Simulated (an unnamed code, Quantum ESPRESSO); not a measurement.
# Tuning the work function of Rh(100), part 3 of 9

Which overlayers raise and which lower the work function of Rh(100), and does electronegativity predict it?

Quantum ESPRESSO 7.5; plane-wave DFT, PBEsol, GBRV ultrasoft pseudopotentials; geometry by the unnamed code with PAW datasets.

So far. Step 3 (Ground state, clean face): The run needed 19 iterations to bring the estimated error under 1e-07 Ry; the largest force on any atom, held or free, is 0.88 eV/Å. Step 3 (Ground state, clean face): Inside the slab this potential holds the local part of the pseudopotentials, which can be repulsive at the nuclei; only its value in the vacuum has a meaning of its own.

### 4. Projections on atomic orbitals, clean face

projwfc.x splits the states by atom and orbital; the spilling says how much the atomic basis misses.

The input, clean.pdos.in:

```
&projwfc
  prefix = 'clean.esm'
  outdir = './out'
  filpdos = 'clean.pdos'
  Emin = -13.234
  Emax = -1.234
  DeltaE = 0.1
  ngauss = 0
  degauss = 0.01
/
```

Launch:

```sh
> OMP_NUM_THREADS=1 mpirun -n 4 projwfc.x -in clean.pdos.in > clean.pdos.out
```

Numbers of over 12 decimals in the logs are rounded to 6 here.

Output:

```text
[banner, memory and clock lines left out]
Program PROJWFC v.7.5 starts

          URL

     ./out/clean.esm.save/

     IMPORTANT: XC functional enforced from input :
     Exchange-correlation= PBESOL
                           (   1   4  10   8   0   0   0)
     Any further DFT definition will be discarded
     Please, verify this is what you really want

     negative rho (up, down):  2.847E-01 0.000E+00

     Gaussian broadening (read from input): ngauss,degauss=   0    0.010000

     Calling projwave ....
     one sub-group per band group will be used

     linear algebra parallelized on   4 procs

  Problem Sizes
  natomwfc =           60
  nx       =           30
  nbnd     =           46
  nkstot   =           21
  npwx     =         1306
  nkb      =          115

     Atomic states used for projection
     (read from pseudopotential files):

     state #   1: atom   1 (Rh ), wfc  1 (l=1 m= 1)
     state #   2: atom   1 (Rh ), wfc  1 (l=1 m= 2)
     state #   3: atom   1 (Rh ), wfc  1 (l=1 m= 3)
     state #   4: atom   1 (Rh ), wfc  2 (l=2 m= 1)
     state #   5: atom   1 (Rh ), wfc  2 (l=2 m= 2)
     state #   6: atom   1 (Rh ), wfc  2 (l=2 m= 3)
     state #   7: atom   1 (Rh ), wfc  2 (l=2 m= 4)
     state #   8: atom   1 (Rh ), wfc  2 (l=2 m= 5)
     state #   9: atom   1 (Rh ), wfc  3 (l=0 m= 1)
     state #  10: atom   1 (Rh ), wfc  4 (l=1 m= 1)
     state #  11: atom   1 (Rh ), wfc  4 (l=1 m= 2)
     state #  12: atom   1 (Rh ), wfc  4 (l=1 m= 3)
     state #  13: atom   2 (Rh ), wfc  1 (l=1 m= 1)
     state #  14: atom   2 (Rh ), wfc  1 (l=1 m= 2)
     state #  15: atom   2 (Rh ), wfc  1 (l=1 m= 3)
     state #  16: atom   2 (Rh ), wfc  2 (l=2 m= 1)
     state #  17: atom   2 (Rh ), wfc  2 (l=2 m= 2)
     state #  18: atom   2 (Rh ), wfc  2 (l=2 m= 3)
     state #  19: atom   2 (Rh ), wfc  2 (l=2 m= 4)
     state #  20: atom   2 (Rh ), wfc  2 (l=2 m= 5)
     state #  21: atom   2 (Rh ), wfc  3 (l=0 m= 1)
     state #  22: atom   2 (Rh ), wfc  4 (l=1 m= 1)
     state #  23: atom   2 (Rh ), wfc  4 (l=1 m= 2)
     state #  24: atom   2 (Rh ), wfc  4 (l=1 m= 3)
     state #  25: atom   3 (Rh ), wfc  1 (l=1 m= 1)
     state #  26: atom   3 (Rh ), wfc  1 (l=1 m= 2)
     state #  27: atom   3 (Rh ), wfc  1 (l=1 m= 3)
     state #  28: atom   3 (Rh ), wfc  2 (l=2 m= 1)
     state #  29: atom   3 (Rh ), wfc  2 (l=2 m= 2)
     state #  30: atom   3 (Rh ), wfc  2 (l=2 m= 3)
     state #  31: atom   3 (Rh ), wfc  2 (l=2 m= 4)
     state #  32: atom   3 (Rh ), wfc  2 (l=2 m= 5)
     state #  33: atom   3 (Rh ), wfc  3 (l=0 m= 1)
     state #  34: atom   3 (Rh ), wfc  4 (l=1 m= 1)
     state #  35: atom   3 (Rh ), wfc  4 (l=1 m= 2)
     state #  36: atom   3 (Rh ), wfc  4 (l=1 m= 3)
     state #  37: atom   4 (Rh ), wfc  1 (l=1 m= 1)
     state #  38: atom   4 (Rh ), wfc  1 (l=1 m= 2)
     state #  39: atom   4 (Rh ), wfc  1 (l=1 m= 3)
     state #  40: atom   4 (Rh ), wfc  2 (l=2 m= 1)
     state #  41: atom   4 (Rh ), wfc  2 (l=2 m= 2)
     state #  42: atom   4 (Rh ), wfc  2 (l=2 m= 3)
     state #  43: atom   4 (Rh ), wfc  2 (l=2 m= 4)
     state #  44: atom   4 (Rh ), wfc  2 (l=2 m= 5)
     state #  45: atom   4 (Rh ), wfc  3 (l=0 m= 1)
     state #  46: atom   4 (Rh ), wfc  4 (l=1 m= 1)
     state #  47: atom   4 (Rh ), wfc  4 (l=1 m= 2)
     state #  48: atom   4 (Rh ), wfc  4 (l=1 m= 3)
     state #  49: atom   5 (Rh ), wfc  1 (l=1 m= 1)
     state #  50: atom   5 (Rh ), wfc  1 (l=1 m= 2)
     state #  51: atom   5 (Rh ), wfc  1 (l=1 m= 3)
     state #  52: atom   5 (Rh ), wfc  2 (l=2 m= 1)
     state #  53: atom   5 (Rh ), wfc  2 (l=2 m= 2)
     state #  54: atom   5 (Rh ), wfc  2 (l=2 m= 3)
     state #  55: atom   5 (Rh ), wfc  2 (l=2 m= 4)
     state #  56: atom   5 (Rh ), wfc  2 (l=2 m= 5)
     state #  57: atom   5 (Rh ), wfc  3 (l=0 m= 1)
     state #  58: atom   5 (Rh ), wfc  4 (l=1 m= 1)
     state #  59: atom   5 (Rh ), wfc  4 (l=1 m= 2)
     state #  60: atom   5 (Rh ), wfc  4 (l=1 m= 3)

[... projections of each state ...]
Lowdin Charges:

     Atom #   1: total charge =  14.9593, s =  0.3396,
     Atom #   1: total charge =  14.9593, p =  6.7347, pz=  2.1761, px=  2.2793, py=  2.2793,
     Atom #   1: total charge =  14.9593, d =  7.8850, dz2=  1.6774, dxz=  1.5699, dyz=  1.5699, dx2-y2=  1.5078, dxy=  1.5600,
     Atom #   2: total charge =  15.0132, s =  0.2974,
     Atom #   2: total charge =  15.0132, p =  6.9670, pz=  2.3354, px=  2.3158, py=  2.3158,
     Atom #   2: total charge =  15.0132, d =  7.7488, dz2=  1.6628, dxz=  1.4728, dyz=  1.4728, dx2-y2=  1.5243, dxy=  1.6161,
     Atom #   3: total charge =  14.9881, s =  0.2914,
     Atom #   3: total charge =  14.9881, p =  6.9309, pz=  2.3150, px=  2.3079, py=  2.3079,
     Atom #   3: total charge =  14.9881, d =  7.7658, dz2=  1.6303, dxz=  1.4934, dyz=  1.4934, dx2-y2=  1.4770, dxy=  1.6719,
     Atom #   4: total charge =  15.0147, s =  0.2978,
     Atom #   4: total charge =  15.0147, p =  6.9676, pz=  2.3358, px=  2.3159, py=  2.3159,
     Atom #   4: total charge =  15.0147, d =  7.7493, dz2=  1.6598, dxz=  1.4745, dyz=  1.4745, dx2-y2=  1.5217, dxy=  1.6187,
     Atom #   5: total charge =  14.9573, s =  0.3377,
     Atom #   5: total charge =  14.9573, p =  6.7412, pz=  2.1786, px=  2.2813, py=  2.2813,
     Atom #   5: total charge =  14.9573, d =  7.8784, dz2=  1.6884, dxz=  1.5614, dyz=  1.5614, dx2-y2=  1.5109, dxy=  1.5562,
     Spilling Parameter:   0.0009

Note: The following floating-point exceptions are signalling: IEEE_DIVIDE_BY_ZERO IEEE_UNDERFLOW_FLAG
Note: The following floating-point exceptions are signalling: IEEE_DIVIDE_BY_ZERO IEEE_UNDERFLOW_FLAG
Note: The following floating-point exceptions are signalling: IEEE_DIVIDE_BY_ZERO IEEE_UNDERFLOW_FLAG
Note: The following floating-point exceptions are signalling: IEEE_DIVIDE_BY_ZERO IEEE_UNDERFLOW_FLAG
```

Read from the output:

- spilling of the projection: 9.00e-4

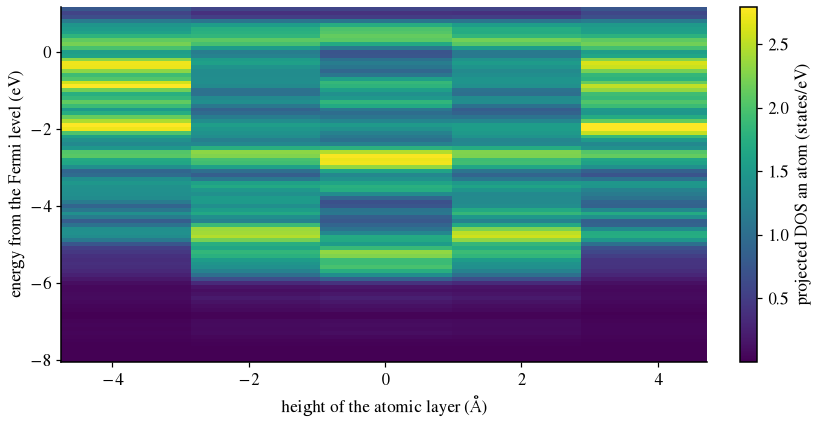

Projected DOS an atom over height of the atomic layer and energy from the Fermi level. Columns are the atomic layers from the bottom up.

The atomic orbitals miss 0.1 % of the occupied states; for empty states the projections can miss much more.

### 5. Relaxation with the unnamed code, Cu overlayer

Level of this step: plane-wave DFT, PBE, unnamed-code PAW (unnamed code).

System of this step: Rh(100), 5 layers, one monolayer of Cu on hollow sites. The cell holds 6 atoms: 5 Rh and 1 Cu. Its edges and angles: a = 2.687 Å, b = 2.687 Å, c = 26.600 Å, α = 90.0°, β = 90.0°, γ = 90.0°. It derives from Rh. Vacuum lies along c.

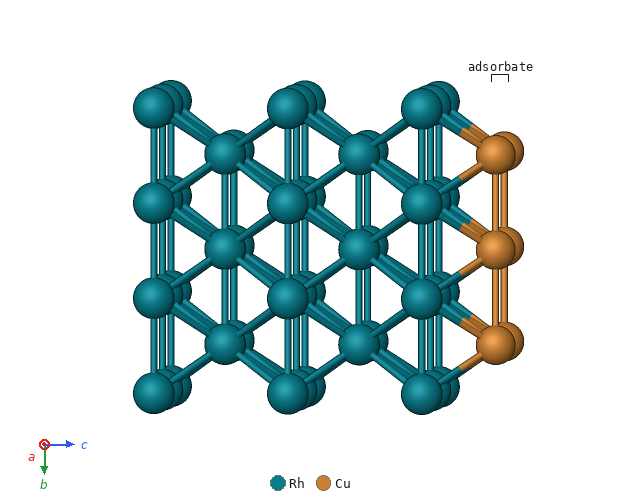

The cell of this step (rhodium blue, copper orange). 2×3×1 cells are drawn. Some periodic images of atoms are drawn too.

The input, input.yaml:

```yaml
crystal:
  lattice:
    - [2.6870057685, 0.0, 0.0]
    - [0.0, 2.6870057685, 0.0]
    - [0.0, 0.0, 26.6]
  atoms:
    - { symbol: Rh, position: [0.0, 0.0, 0.3120300752] }
    - { symbol: Rh, position: [0.5, 0.5, 0.3834586466] }
    - { symbol: Rh, position: [0.0, 0.0, 0.454887218] }
    - { symbol: Rh, position: [0.5, 0.5, 0.5263157895] }
    - { symbol: Rh, position: [0.0, 0.0, 0.5977443609] }
    - { symbol: Cu, position: [0.5, 0.5, 0.6719636853] }
kpoints:
  mp_grid: { grid: [10, 10, 1] }
hamiltonian:
  xc: pbe
scf:
  occupations: { method: fermi_dirac, width: 0.1 }
  convergence: { dr2_threshold: 1.0e-08 }
efield:
  axis: 3
  dipole_correction: true
  ramp_position: 0.97
  ramp_width: 0.04
relax:
  f_tol: 0.01
  constraints: [{ sites: [0, 1, 2] }]
output:
  write_potential: true
  write_density: true
  volumetric_format: npy
```

Launch:

```sh
> dft run input.yaml --threads 4 --pin off --max-ram 8192MiB --backend cpu --events-out ev --progress --plain --runs-dir out
```

Output:

```text
[...]
Crystal: 6 atoms, lattice volume = 192.052 Å³
Basis set: ecut = 420 eV, 3797 PW (Γ), exchange–correlation on 36×36×360 points (8 copies of the dense FFT grid, shifted against one another)
Bands: 63, of which v1, the nominal top of the filled ones, is band 52 counted from 1 (51 counted from 0)
Symmetry: 8 space group operations
[...]
F+E_penalty+E_count = -38637.89384057 eV   max|allowed force component| = 5.015e-3 eV/Å
  atoms:
    - { symbol: Rh, position: [0.0, 0.0, 0.312030] }
    - { symbol: Rh, position: [0.5, 0.5, 0.3834586466] }
    - { symbol: Rh, position: [0.0, 0.0, 0.454887218] }
    - { symbol: Rh, position: [0.5, 0.5, 0.528370] }
    - { symbol: Rh, position: [0, 0.0, 0.599424] }
    - { symbol: Cu, position: [0.5, 0.5, 0.666645] }
[key lines of the parts left out:]
SCF converged after 8 iterations
Free energy (F): -38637.893841 eV
Fermi energy:    6.266410 eV
Dipole field:    D = 0.023717 V/Å  (p = 0.025172 e·Å, saw-weighted, corrected)
Work function:   Φ+ = 4.4493 eV   Φ− = 5.0801 eV
```

Elapsed: 32 s, on 4 threads; peak memory 0.64 GiB; 2.1 min of CPU time.

Step by step:

| step | energy less that of the first step (eV) | largest force component (eV/Å) |
| --- | --- | --- |
| 1 | 0.0000 | 0.7337 |
| 2 | -0.0841 | 0.1987 |
| 3 | -0.0861 | 0.0303 |
| 4 | -0.0862 | 0.0050 |

Forces are held to the 8 operations that the run works with; a distortion that breaks them can't arise in this run.

The atoms that moved most (Å):

| atom | dx | dy | dz | length |
| --- | --- | --- | --- | --- |
| Cu6 | 0.000 | 0.000 | -0.141 | 0.141 |
| Rh4 | 0.000 | 0.000 | 0.055 | 0.055 |
| Rh5 | 0.000 | 0.000 | 0.045 | 0.045 |

Final coordinates:

```cif
data_structure
_symmetry_space_group_name_H-M 'P 1'
_symmetry_Int_Tables_number 1
_cell_length_a 2.6870
_cell_length_b 2.6870
_cell_length_c 26.6000
_cell_angle_alpha 90.000
_cell_angle_beta 90.000
_cell_angle_gamma 90.000
_cell_volume 192.05
loop_
_atom_site_label
_atom_site_type_symbol
_atom_site_fract_x
_atom_site_fract_y
_atom_site_fract_z
_atom_site_occupancy
Rh1 Rh 0.00000 0.00000 0.31203 1
Rh2 Rh 0.50000 0.50000 0.38346 1
Rh3 Rh 0.00000 0.00000 0.45489 1
Rh4 Rh 0.50000 0.50000 0.52837 1
Rh5 Rh 0.00000 0.00000 0.59942 1
Cu6 Cu 0.50000 0.50000 0.66664 1
```

The relaxation lowers the energy by 14 meV an atom. Held were the atoms numbered 1, 2 and 3; the forces quoted are those on the free ones.

Read from the output:

| Quantity | Value |
| --- | --- |
| free energy | -38637.8938 eV |
| energy at zero smearing | -38637.7547 eV |
| smearing term TS | 0.2782 eV |
| Fermi energy | 6.266 eV |
| work function of the upper face | 4.449 eV |
| work function of the lower face | 5.080 eV |
| dipole along the normal | 0.02517 e·Å |

### 6. Self-consistent run, Cu overlayer

Level of this step: plane-wave DFT, PBEsol, GBRV ultrasoft pseudopotentials (Quantum ESPRESSO 7.5).

The input, Cu.esm.in:

```
&control
  prefix = 'Cu.esm'
  outdir = './out'
  pseudo_dir = './pseudo'
  calculation = 'scf'
  tprnfor = .true.
/
&system
  ibrav = 0
  nat = 6
  ntyp = 2
  ecutwfc = 40
  ecutrho = 200
  occupations = 'smearing'
  smearing = 'mv'
  degauss = 0.02
  assume_isolated = 'esm'
  esm_bc = 'bc1'
/
&electrons
  conv_thr = 1e-07
  mixing_beta = 0.4
  electron_maxstep = 120
  mixing_mode = 'local-TF'
/
ATOMIC_SPECIES
  Rh  102.9055  rh_pbesol_v1.4.uspp.F.UPF
  Cu  63.5460  cu_pbesol_v1.2.uspp.F.UPF
CELL_PARAMETERS angstrom
  2.68700576850000 0.00000000000000 0.00000000000000
  0.00000000000000 2.68700576850000 0.00000000000000
  0.00000000000000 0.00000000000000 26.60000000000000
ATOMIC_POSITIONS crystal
  Rh  0.000000000000 0.000000000000 -0.177307285430
  Rh  0.500000000000 0.500000000000 -0.105878714030
  Rh  0.000000000000 0.000000000000 -0.034450142630
  Rh  0.500000000000 0.500000000000 0.039033109769
  Rh  -0.000000000000 0.000000000000 0.110086766221
  Cu  0.500000000000 0.500000000000 0.177307285430
K_POINTS automatic
  10 10 1 0 0 0
```

Launch:

```sh
> OMP_NUM_THREADS=1 mpirun -n 4 pw.x -nk 4 -in Cu.esm.in > Cu.esm.out
```

Output:

```text
[banner, memory and clock lines left out]
Program PWSCF v.7.5 starts

          URL

     Message from routine setup:
     using ibrav=0 with symmetry is DISCOURAGED, use correct ibrav instead

     G-vector sticks info

     bravais-lattice index     =            0
     lattice parameter (alat)  =       5.0777  a.u.
     unit-cell volume          =    1296.0311 (a.u.)^3
     number of atoms/cell      =            6
     number of atomic types    =            2
     number of electrons       =        94.00
     number of Kohn-Sham states=           56
     kinetic-energy cutoff     =      40.0000  Ry
     charge density cutoff     =     200.0000  Ry
     scf convergence threshold =      1.0E-07
     mixing beta               =       0.4000
     number of iterations used =            8  local-TF  mixing
     Exchange-correlation= SLA  PW   PSX  PSC
                           (   1   4  10   8   0   0   0)

     Effective Screening Medium Method
     Boundary Conditions: Vacuum-Slab-Vacuum
     total charge in unit cell        =   0.0000
     grid points for fit at edges     =        4

     celldm(1)=   5.077705  celldm(2)=   0.000000  celldm(3)=   0.000000
     celldm(4)=   0.000000  celldm(5)=   0.000000  celldm(6)=   0.000000

     crystal axes: (cart. coord. in units of alat)
               a(1) = (   1.000000   0.000000   0.000000 )
               a(2) = (   0.000000   1.000000   0.000000 )
               a(3) = (   0.000000   0.000000   9.899495 )

     reciprocal axes: (cart. coord. in units 2 pi/alat)
               b(1) = (  1.000000  0.000000  0.000000 )
               b(2) = (  0.000000  1.000000  0.000000 )
               b(3) = (  0.000000  0.000000  0.101015 )

     PseudoPot. # 1 for Rh read from file:
     ./pseudo/rh_pbesol_v1.4.uspp.F.UPF
     Pseudo is Ultrasoft + core correction, Zval = 15.0
     Generated by new atomic code, or converted to UPF format
     Using radial grid of  969 points,  7 beta functions with:
                l(1) =   0
                l(2) =   0
                l(3) =   1
                l(4) =   1
                l(5) =   2
                l(6) =   2
                l(7) =   2
     Q(r) pseudized with  8 coefficients,  rinner =    1.200   1.200   1.200
                                                       1.200   1.200

     PseudoPot. # 2 for Cu read from file:
     ./pseudo/cu_pbesol_v1.2.uspp.F.UPF
     Pseudo is Ultrasoft + core correction, Zval = 19.0
     Generated by new atomic code, or converted to UPF format
     Using radial grid of  867 points,  6 beta functions with:
                l(1) =   0
                l(2) =   0
                l(3) =   1
                l(4) =   1
                l(5) =   2
                l(6) =   2
     Q(r) pseudized with  8 coefficients,  rinner =    1.150   1.150   1.150
                                                       1.150   1.150

[...]
iteration #113     ecut=    40.00 Ry     beta= 0.40
     Davidson diagonalization with overlap
     c_bands:  1 eigenvalues not converged
     c_bands:  1 eigenvalues not converged
     ethr =  2.06E-05,  avg # of iterations = 10.1

     negative rho (up, down):  2.921E-01 0.000E+00

     total energy              =   -1259.13772138 Ry
     estimated scf accuracy    <       0.01224513 Ry

     iteration #114     ecut=    40.00 Ry     beta= 0.40
     Davidson diagonalization with overlap
     ethr =  1.30E-05,  avg # of iterations =  4.7

     negative rho (up, down):  2.905E-01 0.000E+00

     total energy              =   -1259.13399634 Ry
     estimated scf accuracy    <       0.02089140 Ry

     iteration #115     ecut=    40.00 Ry     beta= 0.40
     Davidson diagonalization with overlap
     c_bands:  1 eigenvalues not converged
     ethr =  1.30E-05,  avg # of iterations =  5.7

     negative rho (up, down):  2.879E-01 0.000E+00

     total energy              =   -1259.13640624 Ry
     estimated scf accuracy    <       0.00972460 Ry

     iteration #116     ecut=    40.00 Ry     beta= 0.40
     Davidson diagonalization with overlap
     ethr =  1.03E-05,  avg # of iterations =  4.0

     negative rho (up, down):  2.859E-01 0.000E+00

     total energy              =   -1259.13788771 Ry
     estimated scf accuracy    <       0.00221717 Ry

     iteration #117     ecut=    40.00 Ry     beta= 0.40
     Davidson diagonalization with overlap
     c_bands:  1 eigenvalues not converged
     c_bands:  1 eigenvalues not converged
     ethr =  2.36E-06,  avg # of iterations = 14.4

     negative rho (up, down):  2.830E-01 0.000E+00

     total energy              =   -1259.13987917 Ry
     estimated scf accuracy    <       0.00243008 Ry

     iteration #118     ecut=    40.00 Ry     beta= 0.40
     Davidson diagonalization with overlap
     ethr =  2.36E-06,  avg # of iterations =  7.5

     negative rho (up, down):  2.833E-01 0.000E+00

     total energy              =   -1259.13913214 Ry
     estimated scf accuracy    <       0.00169474 Ry

     iteration #119     ecut=    40.00 Ry     beta= 0.40
     Davidson diagonalization with overlap
     c_bands:  1 eigenvalues not converged
     c_bands:  1 eigenvalues not converged
     ethr =  1.80E-06,  avg # of iterations =  7.4

     negative rho (up, down):  2.833E-01 0.000E+00

     total energy              =   -1259.13908737 Ry
     estimated scf accuracy    <       0.00052825 Ry

     iteration #120     ecut=    40.00 Ry     beta= 0.40
     Davidson diagonalization with overlap
     c_bands:  1 eigenvalues not converged
     c_bands:  1 eigenvalues not converged
     ethr =  5.62E-07,  avg # of iterations = 10.7

     negative rho (up, down):  2.828E-01 0.000E+00

     total energy              =   -1259.13941887 Ry
     estimated scf accuracy    <       0.00016673 Ry

     End of self-consistent calculation

     convergence NOT achieved after 120 iterations: stopping

     XML data file, charge density

Note: The following floating-point exceptions are signalling: IEEE_DIVIDE_BY_ZERO IEEE_UNDERFLOW_FLAG
Note: The following floating-point exceptions are signalling: IEEE_DIVIDE_BY_ZERO IEEE_UNDERFLOW_FLAG
Note: The following floating-point exceptions are signalling: IEEE_DIVIDE_BY_ZERO IEEE_UNDERFLOW_FLAG
Note: The following floating-point exceptions are signalling: IEEE_DIVIDE_BY_ZERO IEEE_UNDERFLOW_FLAG
```

The run ended without convergence. The estimated SCF accuracy went from 2.98e+03 Ry in the first cycle kept to 0.000167 Ry at best and 0.000167 Ry in the last.

More iterations help only where the error still falls; otherwise the mixing, the start or the set-up has to change.

(Continued in part 4 of 9.)

[Logs are printed without paths, hosts, clocks, repeated set-up lines and the standing remarks that a program may print on its own settings, such as how far it seeks lower states.]

[Hosts, paths, dates, database ids (printed as entryN), source tags and the programs' standing remarks are cut or masked in the printed files.]

[Maps of the electrostatic potential energy from the unnamed code leave out the sawtooth potential of an applied field or a dipole correction, so their vacuum need not be flat; planar profiles and work functions include it.]
